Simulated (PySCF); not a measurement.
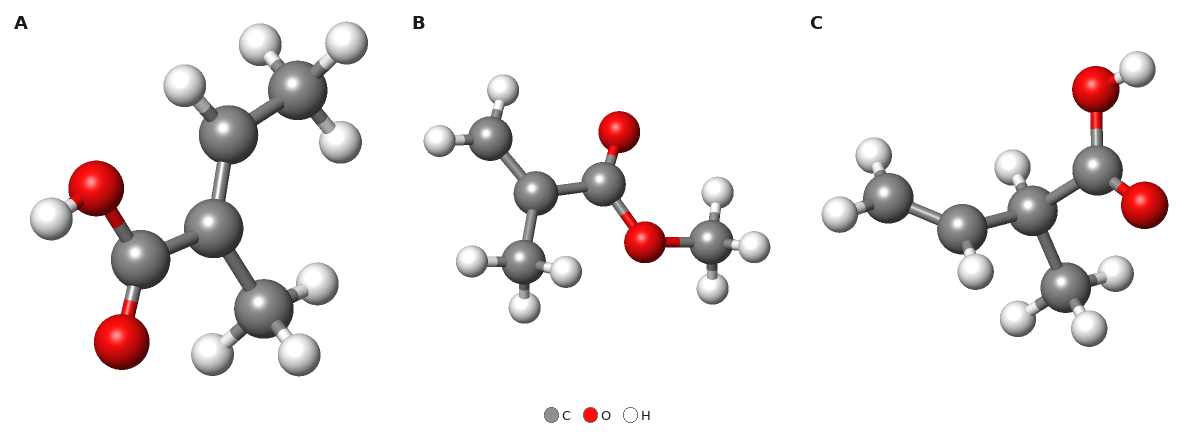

Figure drawn from computed geometries.

Match each picture to its SMILES.
(1) C/C=C(\C)C(=O)O
(2) C=C[C@H](C)C(=O)O
(3) C=C(C)C(=O)OC

Answer. A is (1), B is (3), C is (2).

Timing: 3 timed runs behind this (inputs of 15 atoms) needed 65 s to 2.1 min of wall time each, on one thread (processor not recorded).
